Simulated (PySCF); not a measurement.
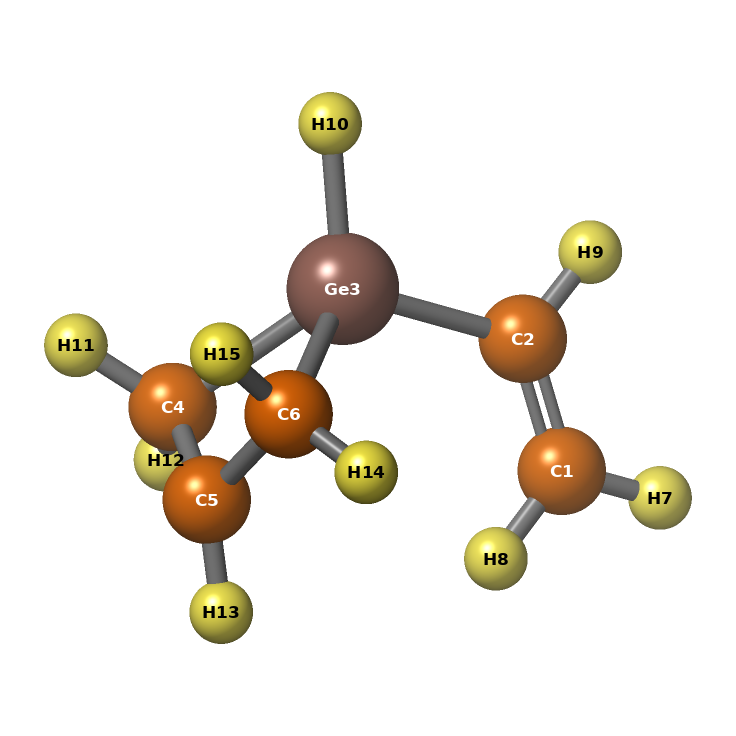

State: neutral, doublet. Computed geometry: GFN2-xTB optimisation. No frequency run is at hand to confirm it as a minimum. Method: UKS B3LYP, def2-TZVP-core on Ge, pcH-1 on C H, non-relativistic (PySCF 2.14.0).

Give the isotropic hyperfine couplings (Fermi-contact term alone) of C1, C2, C4, C5, C6, H7, H8, H9, H10, H11, H12, H13, H14, H15.

```
atom  isotope  a_iso (MHz)
  C1      13C          0.8
  C2      13C         10.0
  C4      13C        −28.2
  C5      13C        113.4
  C6      13C        −28.2
  H7       1H          4.2
  H8       1H          2.6
  H9       1H          3.5
 H10       1H         65.5
 H11       1H        125.9
 H12       1H         25.4
 H13       1H        −55.7
 H14       1H         25.3
 H15       1H        126.2
```

The geometry is semi-empirical. Around Ge such bond lengths and angles can be off by a tenth of an ångström or more and by several degrees, and values that hang on the shape move with them.

Cost: the PySCF run behind this (15 atoms in its input) took 2.2 min of wall time on one thread of Arm Neoverse V2, with a peak memory of 1.2 GiB. The host was shared with other jobs.
